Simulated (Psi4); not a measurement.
Run report: CH5Al, single-point calculation

CH5Al, multiplicity 3, SMILES [CH3][AlH2], computed with CAM-B3LYP/def2-TZVP, UKS (Psi4 1.11).

The geometry is that of the parent species in another charge or spin state. The geometry comes from this level: PBE0-D4/def2-TZVP.

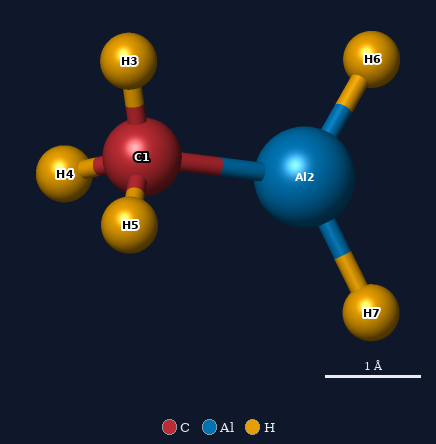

Fig. 1: The structure (ball-and-stick view, seen at a tilt; atoms are numbered from 1 in the order of the input). Sticks mark near contacts.

## Input file (job.json)
```
{
 "schema_name": "qcschema_input",
 "schema_version": 1,
 "molecule": {
  "schema_name": "qcschema_molecule",
  "schema_version": 2,
  "symbols": ["C", "Al", "H", "H", "H", "H", "H"],
  "geometry": [-0.84754217, -1.31449349, -0.67179764, 1.06372684, 1.47077384, 0.80256669, -2.00896784, -2.30470998, 0.71960771, -2.14370532, -0.57901208, -2.11309175, 0.36547303, -2.69380459, -1.61684967, 0.03023562, 2.92775268, 3.21895948, 3.65624211, 2.36518122, -0.42594427],
  "molecular_charge": 0,
  "molecular_multiplicity": 3,
  "fix_symmetry": "c1",
  "fix_com": true,
  "fix_orientation": true
 },
 "driver": "energy",
 "model": {
  "method": "cam-b3lyp",
  "basis": "def2-TZVP"
 },
 "keywords": {
  "reference": "uks",
  "puream": true,
  "e_convergence": 1e-09,
  "d_convergence": 1e-08,
  "scf_type": "pk",
  "dft_radial_points": 99,
  "dft_spherical_points": 590,
  "maxiter": 200,
  "scf_properties": ["DIPOLE", "MAYER_INDICES", "LOWDIN_CHARGES"]
 }
}
```

Command:
```bash
psi4 --qcschema job.json -n 1 --memory 1600MB
```

## The program's output
```
Psi4 1.11 release

   => Loading Basis Set <=

    Name: DEF2-TZVP
    Role: ORBITAL
    Keyword: BASIS

         ---------------------------------------------------------
                                   SCF
                              UKS Reference
                        1 Threads,   1525 MiB Core
         ---------------------------------------------------------

  ==> Geometry <==

    Molecular point group: c1
    Full point group: C1

    Geometry (in Bohr), charge = 0, multiplicity = 3:

       Center              X                  Y                   Z               Mass
    ------------   -----------------  -----------------  -----------------  -----------------
         C           -0.847542170000    -1.314493490000    -0.671797640000    12.000000000000
         AL           1.063726840000     1.470773840000     0.802566690000    26.981538530000
         H           -2.008967840000    -2.304709980000     0.719607710000     1.007825032230
         H           -2.143705320000    -0.579012080000    -2.113091750000     1.007825032230
         H            0.365473030000    -2.693804590000    -1.616849670000     1.007825032230
         H            0.030235620000     2.927752680000     3.218959480000     1.007825032230
         H            3.656242110000     2.365181220000    -0.425944270000     1.007825032230

  Running in c1 symmetry.

  Rotational constants: A =      2.43454  B =      0.31726  C =      0.29603 [cm^-1]
  Rotational constants: A =  72985.53048  B =   9511.10876  C =   8874.88297 [MHz]
  Nuclear repulsion =   50.618451735648492

  Charge       = 0
  Multiplicity = 3
  Electrons    = 24
  Nalpha       = 13
  Nbeta        = 11

  ==> Algorithm <==

  SCF Algorithm Type is PK.
  DIIS enabled.
  MOM disabled.
  Fractional occupation disabled.
  Guess Type is SAD.
  Energy threshold   = 1.00e-09
  Density threshold  = 1.00e-08
  Integral threshold = 1.00e-12

  ==> Primary Basis <==

  Basis Set: DEF2-TZVP
    Blend: DEF2-TZVP
    Number of shells: 44
    Number of basis functions: 98
    Number of Cartesian functions: 108
    Spherical Harmonics?: true
    Max angular momentum: 3

  ==> DFT Potential <==

   => LibXC <=

    Version 7.1.2

   => Composite Functional: CAM-B3LYP <=

    CAM-B3LYP Hyb-GGA Exchange-Correlation Functional

    Deriv               =              1
    GGA                 =           TRUE
    Meta                =          FALSE

    Exchange Hybrid     =           TRUE
    MP2 Hybrid          =          FALSE

   => Exchange Functionals <=

    0.3500         Becke 88 [omega = 0.3300]
    0.4600   Short-range recipe for B88 functional - erf [omega = 0.3300]

   => Exact (HF) Exchange <=

    0.4600            HF,LR [omega = 0.3300]
    0.1900               HF

   => Correlation Functionals <=

    0.1900   Vosko, Wilk & Nusair (VWN5)
    0.8100   Lee, Yang & Parr

   => LibXC Density Thresholds  <==

    XC_HYB_GGA_XC_CAM_B3LYP:  1.00E-14

   => Molecular Quadrature <=

    Radial Scheme          =       TREUTLER
    Pruning Scheme         =           NONE
    Nuclear Scheme         =       TREUTLER

    Blocking Scheme        =         OCTREE
    BS radius alpha        =              1
    Pruning alpha          =              1
    Radial Points          =             99
    Spherical Points       =            590
    Total Points           =         390617
    Total Blocks           =           2807
    Max Points             =            256
    Max Functions          =             97
    Weights Tolerance      =       1.00E-15

  ==> Integral Setup <==

  Using in-core PK algorithm.
   Calculation information:
      Number of atoms:                   7
      Number of AO shells:              44
      Number of primitives:             77
      Number of atomic orbitals:       108
      Number of basis functions:        98

      Integral cutoff                 1.00e-12
      Number of threads:                 1

  Performing in-core PK
  Using 35305578 doubles for integral storage.
  We computed 467912 shell quartets total.
  Whereas there are 490545 unique shell quartets.

  Computing range-separated integrals for PK
  We computed 467912 wK shell quartets total.
  Whereas there are 490545 wK unique shell quartets.

  ==> DiskJK: Disk-Based J/K Matrices <==

    J tasked:                  Yes
    K tasked:                  Yes
    wK tasked:                 Yes
    Omega:               3.300E-01
    Memory [MiB]:              703
    Schwarz Cutoff:          1E-12

  Cached 33.3% of DFT collocation blocks in 0.308 [GiB].

  Minimum eigenvalue in the overlap matrix is 1.6746888674E-03.
  Reciprocal condition number of the overlap matrix is 2.4048156871E-04.
    Using symmetric orthogonalization.

  ==> Pre-Iterations <==

  SCF Guess: Superposition of Atomic Densities via on-the-fly atomic UHF (no occupation information).

   -------------------------
    Irrep   Nso     Nmo
   -------------------------
     A         98      98
   -------------------------
    Total      98      98
   -------------------------

  ==> Iterations <==

                        Total Energy        Delta E     RMS |[F,P]|

   @UKS iter SAD:  -282.79389364289750   -2.82794e+02   0.00000e+00
   @UKS iter   1:  -283.07413819001664   -2.80245e-01   7.43090e-03 DIIS/ADIIS
   @UKS iter   2:  -282.82380000481629    2.50338e-01   8.70013e-03 DIIS/ADIIS
   @UKS iter   3:  -283.30638329356140   -4.82583e-01   1.76208e-03 DIIS/ADIIS
   @UKS iter   4:  -283.32874093882066   -2.23576e-02   4.99763e-04 DIIS/ADIIS
   @UKS iter   5:  -283.33093079027327   -2.18985e-03   1.46583e-04 DIIS/ADIIS
   @UKS iter   6:  -283.33108716458628   -1.56374e-04   3.31644e-05 DIIS
   @UKS iter   7:  -283.33110979082858   -2.26262e-05   7.81010e-06 DIIS
   @UKS iter   8:  -283.33111110747728   -1.31665e-06   2.48602e-06 DIIS
   @UKS iter   9:  -283.33111120414583   -9.66685e-08   8.45212e-07 DIIS
   @UKS iter  10:  -283.33111122268571   -1.85399e-08   3.70581e-07 DIIS
   @UKS iter  11:  -283.33111123245408   -9.76837e-09   2.75584e-07 DIIS
   @UKS iter  12:  -283.33111124317139   -1.07173e-08   3.13784e-07 DIIS
   @UKS iter  13:  -283.33111123794549    5.22590e-09   3.24603e-07 DIIS
   @UKS iter  14:  -283.33111123582199    2.12350e-09   3.21728e-07 DIIS
   @UKS iter  15:  -283.33111122064679    1.51752e-08   3.11929e-07 DIIS
   @UKS iter  16:  -283.33111105880437    1.61842e-07   1.91234e-07 DIIS
   @UKS iter  17:  -283.33111101949373    3.93106e-08   1.05934e-07 DIIS
   @UKS iter  18:  -283.33111101386464    5.62909e-09   4.93525e-08 DIIS
   @UKS iter  19:  -283.33111101368797    1.76669e-10   1.69530e-08 DIIS
   @UKS iter  20:  -283.33111101370383   -1.58593e-11   6.57425e-09 DIIS
  Energy and wave function converged.

  ==> Post-Iterations <==

   Electrons on quadrature grid:
      Nalpha   =   13.0000000580 ; deviation = 5.800e-08
      Nbeta    =   11.0000001245 ; deviation = 1.245e-07
      Ntotal   =   24.0000001825 ; deviation = 1.825e-07

   @Spin Contamination Metric:   1.890217890E-02
   @S^2 Expected:                2.000000000E+00
   @S^2 Observed:                2.018902179E+00
   @S   Expected:                1.000000000E+00
   @S   Observed:                1.000000000E+00

    Orbital Energies [Eh]
    ---------------------

    Alpha Occupied:

       1A    -56.087055     2A    -10.212716     3A     -4.201865
       4A     -2.758056     5A     -2.756304     6A     -2.750105
       7A     -0.753250     8A     -0.553850     9A     -0.478355
      10A     -0.453070    11A     -0.449564    12A     -0.360650
      13A     -0.171075

    Alpha Virtual:

      14A      0.030617    15A      0.052638    16A      0.100226
      17A      0.123098    18A      0.135737    19A      0.154393
      20A      0.169046    21A      0.171658    22A      0.216931
      23A      0.222244    24A      0.238023    25A      0.253372
      26A      0.274943    27A      0.295760    28A      0.307935
      29A      0.339368    30A      0.356308    31A      0.388886
      32A      0.462153    33A      0.498820    34A      0.521215
      35A      0.524261    36A      0.536212    37A      0.675306
      38A      0.703189    39A      0.732870    40A      0.747288
      41A      0.762619    42A      0.793747    43A      0.823350
      44A      0.831317    45A      0.848815    46A      0.864532
      47A      0.901343    48A      0.937736    49A      1.033951
      50A      1.035793    51A      1.090237    52A      1.171014
      53A      1.178555    54A      1.208723    55A      1.558459
      56A      1.605146    57A      1.616211    58A      1.630093
      59A      1.708676    60A      1.737613    61A      1.809261
      62A      1.899505    63A      1.908297    64A      1.937982
      65A      2.044855    66A      2.048653    67A      2.093766
      68A      2.129215    69A      2.142105    70A      2.187516
      71A      2.204169    72A      2.338973    73A      2.405083
      74A      2.449655    75A      2.487251    76A      2.489762
      77A      2.655273    78A      2.673521    79A      2.674795
      80A      2.735964    81A      2.949221    82A      3.206345
      83A      3.218409    84A      3.243126    85A      3.339328
      86A      3.366062    87A      3.411568    88A      3.604546
      89A      3.636270    90A      3.642146    91A      4.301395
      92A      4.326928    93A      4.419978    94A      7.674769
      95A      9.235426    96A      9.311933    97A      9.528808
      98A     22.208143

    Beta Occupied:

       1A    -56.084019     2A    -10.213416     3A     -4.198382
       4A     -2.752346     5A     -2.748671     6A     -2.747646
       7A     -0.752038     8A     -0.462008     9A     -0.456427
      10A     -0.448471    11A     -0.343821

    Beta Virtual:

      12A     -0.215990    13A     -0.001143    14A      0.050123
      15A      0.085752    16A      0.111897    17A      0.129817
      18A      0.143620    19A      0.158557    20A      0.179685
      21A      0.198577    22A      0.229776    23A      0.237969
      24A      0.243618    25A      0.276613    26A      0.281728
      27A      0.305308    28A      0.308729    29A      0.356306
      30A      0.363370    31A      0.406920    32A      0.467512
      33A      0.518489    34A      0.522781    35A      0.543416
      36A      0.549287    37A      0.678166    38A      0.720009
      39A      0.743385    40A      0.780674    41A      0.782584
      42A      0.816007    43A      0.832549    44A      0.842644
      45A      0.862162    46A      0.881447    47A      0.931391
      48A      0.956130    49A      1.043141    50A      1.045330
      51A      1.101331    52A      1.180652    53A      1.186947
      54A      1.210185    55A      1.558438    56A      1.619545
      57A      1.622405    58A      1.633653    59A      1.755276
      60A      1.789532    61A      1.866449    62A      1.917621
      63A      1.918189    64A      1.954878    65A      2.065076
      66A      2.065803    67A      2.119624    68A      2.131635
      69A      2.186489    70A      2.202897    71A      2.247071
      72A      2.342817    73A      2.421419    74A      2.455330
      75A      2.492929    76A      2.529947    77A      2.656775
      78A      2.677440    79A      2.724937    80A      2.809096
      81A      2.949420    82A      3.205425    83A      3.217334
      84A      3.242312    85A      3.339458    86A      3.365904
      87A      3.412276    88A      3.603297    89A      3.635452
      90A      3.641560    91A      4.302390    92A      4.328630
      93A      4.420434    94A      7.682560    95A      9.243673
      96A      9.317311    97A      9.529986    98A     22.207401

    Final Occupation by Irrep:
              A
    DOCC [    11 ]
    SOCC [     2 ]
    NA   [    13 ]
    NB   [    11 ]

  @UKS Final Energy:  -283.33111101370383

   => Energetics <=

    Nuclear Repulsion Energy =             50.6184517356484918
    One-Electron Energy =                -491.5078262823685122
    Two-Electron Energy =                 176.7651794173076780
    DFT Exchange-Correlation Energy =     -19.2069158842914689
    Empirical Dispersion Energy =           0.0000000000000000
    VV10 Nonlocal Energy =                  0.0000000000000000
    Total Energy =                       -283.3311110137037758

  UHF NO Occupations:
  HONO-2 :   11  A 1.9917286
  HONO-1 :   12  A 1.0000000
  HONO-0 :   13  A 1.0000000
  LUNO+0 :   14  A 0.0082714
  LUNO+1 :   15  A 0.0011214
  LUNO+2 :   16  A 0.0000468
  LUNO+3 :   17  A 0.0000408

Computation Completed

Properties will be evaluated at   0.000000,   0.000000,   0.000000 [a0]

Properties computed using the SCF density matrix

 Multipole Moments:

 ------------------------------------------------------------------------------------
     Multipole            Electronic (a.u.)      Nuclear  (a.u.)        Total (a.u.)
 ------------------------------------------------------------------------------------

 L = 1.  Multiply by 2.5417464519 to convert [e a0] to [Debye]
 Dipole X            :         -8.5554934            8.6424735            0.0869801
 Dipole Y            :        -10.7420911           10.9485062            0.2064151
 Dipole Z            :         -6.1432405            6.1852626            0.0420221
 Magnitude           :                                                    0.2279004

 ------------------------------------------------------------------------------------
  Lowdin Charges: (a.u.)
   Center  Symbol    Alpha    Beta     Spin     Total
       1     C     3.28188  3.25363  0.02825 -0.53551
       2    AL     7.16674  5.91036  1.25638 -0.07711
       3     H     0.43574  0.42870  0.00704  0.13556
       4     H     0.44047  0.42750  0.01297  0.13203
       5     H     0.43581  0.42888  0.00693  0.13530
       6     H     0.61921  0.27761  0.34160  0.10317
       7     H     0.62015  0.27330  0.34684  0.10655

  Total alpha = 13.00000, Total beta = 11.00000, Total charge =  0.00000

  Mayer Bond Indices:

  Total Bond Index:
  Irrep: 1 Size: 7 x 7

                 1                   2                   3                   4                   5

    1     0.00000000000000     0.99761198454253     0.94447297878822     0.94822111140254     0.94499727698898
    2     0.99761198454253     0.00000000000000     0.01488479985045    -0.00790052473632     0.01409389459342
    3     0.94447297878822     0.01488479985045     0.00000000000000    -0.00465584297343     0.00015286912736
    4     0.94822111140254    -0.00790052473632    -0.00465584297343     0.00000000000000    -0.00481951523036
    5     0.94499727698898     0.01409389459342     0.00015286912736    -0.00481951523036     0.00000000000000
    6     0.00867836446263     0.67672947226980     0.00277703362869     0.00090184168223     0.00122756681877
    7     0.00728343511115     0.67214771699495     0.00131431653820     0.00086212340820     0.00261637210704

                 6                   7

    1     0.00867836446263     0.00728343511115
    2     0.67672947226980     0.67214771699495
    3     0.00277703362869     0.00131431653820
    4     0.00090184168223     0.00086212340820
    5     0.00122756681877     0.00261637210704
    6     0.00000000000000     0.11339561998981
    7     0.11339561998981     0.00000000000000

  Alpha Contribution:
  Irrep: 1 Size: 7 x 7

                 1                   2                   3                   4                   5

    1     0.00000000000000     0.51609768100102     0.47680944100991     0.47719036330596     0.47680628128021
    2     0.51609768100102     0.00000000000000     0.00206417152487    -0.01935387954258     0.00155645572393
    3     0.47680944100991     0.00206417152487     0.00000000000000    -0.00323253966674     0.00044461845586
    4     0.47719036330596    -0.01935387954258    -0.00323253966674     0.00000000000000    -0.00336518019243
    5     0.47680628128021     0.00155645572393     0.00044461845586    -0.00336518019243     0.00000000000000
    6     0.00449598594969     0.43224589368670     0.00003380820585     0.00034255740226     0.00047786012323
    7     0.00446838831758     0.43119299484383     0.00046878790327     0.00032930739876     0.00003740563340

                 6                   7

    1     0.00449598594969     0.00446838831758
    2     0.43224589368670     0.43119299484383
    3     0.00003380820585     0.00046878790327
    4     0.00034255740226     0.00032930739876
    5     0.00047786012323     0.00003740563340
    6     0.00000000000000     0.00429315730169
    7     0.00429315730169     0.00000000000000

  Beta Contribution:
  Irrep: 1 Size: 7 x 7

                 1                   2                   3                   4                   5

    1     0.00000000000000     0.48151430354150     0.46766353777831     0.47103074809658     0.46819099570877
    2     0.48151430354150     0.00000000000000     0.01282062832558     0.01145335480626     0.01253743886949
    3     0.46766353777831     0.01282062832558     0.00000000000000    -0.00142330330669    -0.00029174932850
    4     0.47103074809658     0.01145335480626    -0.00142330330669     0.00000000000000    -0.00145433503794
    5     0.46819099570877     0.01253743886949    -0.00029174932850    -0.00145433503794     0.00000000000000
    6     0.00418237851294     0.24448357858309     0.00274322542284     0.00055928427997     0.00074970669555
    7     0.00281504679357     0.24095472215112     0.00084552863494     0.00053281600944     0.00257896647364

                 6                   7

    1     0.00418237851294     0.00281504679357
    2     0.24448357858309     0.24095472215112
    3     0.00274322542284     0.00084552863494
    4     0.00055928427997     0.00053281600944
    5     0.00074970669555     0.00257896647364
    6     0.00000000000000     0.10910246268811
    7     0.10910246268811     0.00000000000000

  Atomic Valences:

 #  #
 Irrep: 1
      1:    3.851265151296050
      2:    2.367567343514829
      3:    0.958946154959492
      4:    0.932609193552845
      5:    0.958268464405214
      6:    0.803709898851930
      7:    0.797619584149352

	total time  =         51 seconds =       0.85 minutes

    Psi4 run time: 0:00:51.84
```

## File result.json
```
{
 "driver": "energy",
 "model": {
  "method": "cam-b3lyp",
  "basis": "def2-TZVP"
 },
 "success": true,
 "return_result": -283.33111101370383,
 "properties": {
  "calcinfo_nbasis": 98,
  "calcinfo_nmo": 98,
  "calcinfo_nalpha": 13,
  "calcinfo_nbeta": 11,
  "calcinfo_natom": 7,
  "nuclear_repulsion_energy": 50.61845173564849,
  "return_energy": -283.33111101370383,
  "scf_one_electron_energy": -491.5078262823685,
  "scf_two_electron_energy": 176.76517941730768,
  "scf_xc_energy": -19.20691588429147,
  "scf_dipole_moment": [0.0869800537544112, 0.20641510564413146, 0.04202212366100788],
  "scf_total_energy": -283.33111101370383,
  "scf_iterations": 20
 }
}
```

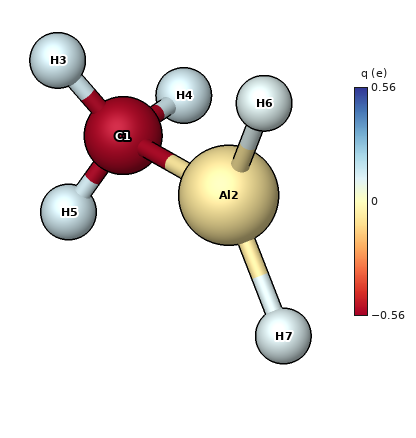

Fig. 2: Löwdin charges, as the colour of each atom (ball-and-stick view, seen at a tilt; atoms are numbered from 1 in the order of the input). By element: C −0.54, Al −0.08 and H +0.10 to +0.14 e.

## Key numbers

- outcome: converged
- total energy: −283.331111 hartree
- basis functions: 98
- ⟨S²⟩: 2.019
- dipole moment: 0.58 D
- hardware: 1 thread of Intel Xeon (Sapphire Rapids), 64 GiB of memory available, shared host
- wall time: 53 s
- peak memory: 0.82 GiB
